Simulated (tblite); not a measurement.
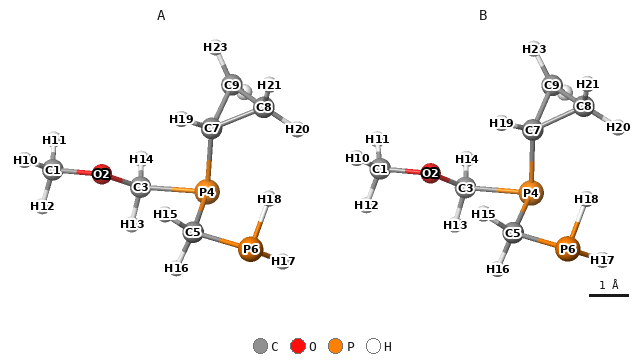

Two geometries of C$_{6}$H$_{14}$OP$_{2}$, drawn at one scale. One is the start of a relaxation, the other its converged end. Style: ball-and-stick. Shown at a tilt.

All numbers below come from GFN2-xTB geometry optimisation, gas phase (tblite). 

Which one is relaxed?

Answer. Structure B is the relaxed one. The atom that moves furthest after the best rigid fit is an H atom (0.35 Å). Largest moves by element: H 0.35 Å, C 0.20 Å, O 0.18 Å, P 0.14 Å. Among the contacts that change: C–O 1.436 → 1.403 Å, H–P 1.417 → 1.394 Å, C–C 1.507 → 1.492 Å, C–H 1.090 → 1.103 Å. Bond angles that change, for instance: O–C–P 116.1° → 109.7°, H–P–H 95.5° → 91.7°, P–C–H 106.3° → 108.9°. Over 61 geometry steps the energy falls by 0.108 eV. Cost: 0.46 s on 1 thread of Arm Neoverse V2, with other jobs on the host.
